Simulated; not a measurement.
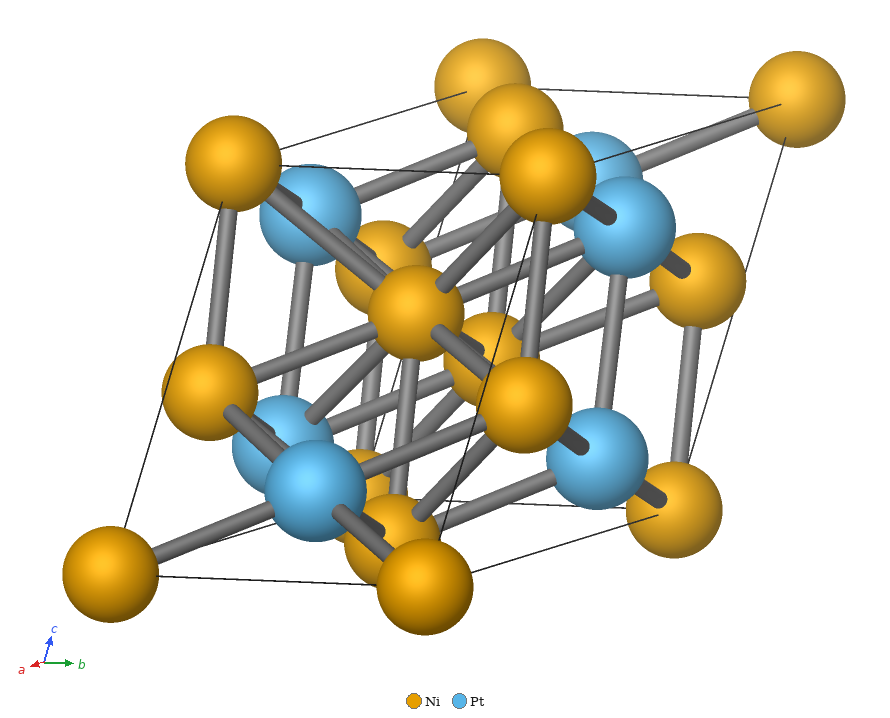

Structure drawing (ball-and-stick), viewed slightly off an axis. The wireframe shows the conventional unit cell. Cell: a = 8.25 Å, b = 3.74 Å, c = 5.85 Å, α = 90.00°, β = 134.10°, γ = 90.00°.

Provenance: a structure type filled with these elements by a generator (whether the compound takes this form wasn't checked). Earlier steps of the study, as a rule a relaxation of our own, may have changed the cell and positions, so they can lie some per cent off the listed ones. It was the input of a calculation with the program.

### Describe the arrangement of the atoms.

Its composition is Ni$_{3}$Pt$_{2}$. The structure has C2/m (No. 12) symmetry and a base-centred monoclinic lattice. Atoms per cell: 10 (6 Ni, 4 Pt). The neighbours of Ni are six Ni and six Pt in a cuboctahedral arrangement (about 2.6 to 2.7 Å to Ni, 2.6 to 2.7 Å to Pt). The neighbours of Pt are nine Ni and three Pt in a cuboctahedral arrangement (about 2.6 to 2.7 Å to Ni, 2.7 Å to Pt). The bonds build a three-dimensional framework.

The calculation used an electronic-structure code, DFT PBE, scalar-relativistic, plane waves, PAW, with a cutoff energy of 420 eV, k-points about 0.17 Å⁻¹ apart, Gaussian smearing of 0.1 eV, collinear spins.

### Which atoms carry magnetic moments in this run, and how do they order?

The state reached is ferromagnetic. Sizes: Ni 0.7 to 0.8 μB and Pt 0.4 μB; net moment 2.8 μB in the run's cell of 5 atoms.

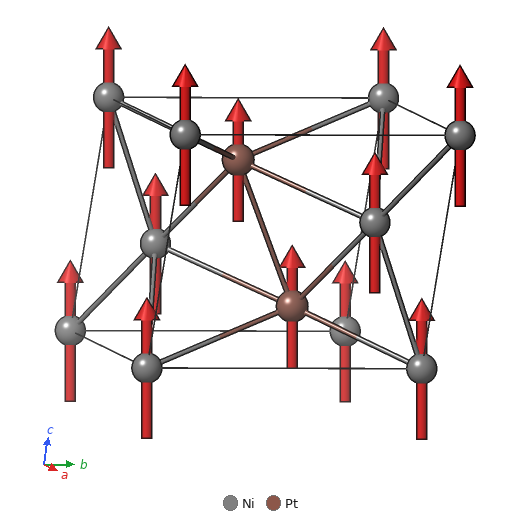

Site moments above 0.25 μB as arrows, small induced ones on non-metal atoms left out (red along the largest or up, blue against, purple across). The run's cell of 5 atoms is drawn in a reduced setting, so axes and origin can differ from the first picture.

### What is the band gap, if any?

A metal: bands cross the Fermi level.

### Give the Bader charge of each element.

Ni +0.27 e; Pt -0.41 e.

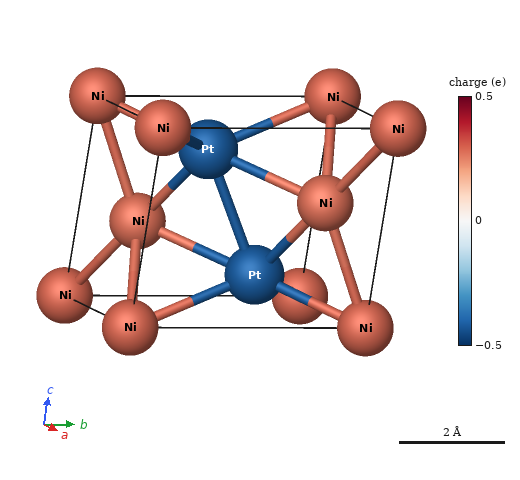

The atoms coloured by those charges. The run's cell of 5 atoms is drawn in a reduced setting, so axes and origin can differ from the first picture.

### Does the calculation find this structure at rest?

Yes. All forces vanish to within 0.01 eV/Å. The pressure is 0.0 GPa, close to zero.

Cost: the run behind this (5 atoms in its input, 2 SCF iterations) needed 60 s (wall time) on 4 threads of Intel Xeon 6975P-C (Granite Rapids), with a peak memory of 2.3 GiB. Command: `dft run input.yaml --threads 4 --pin off --max-ram 8192MiB --backend cpu --events-out ev --progress --plain --runs-dir out`. The host was shared, and the program was a development build.
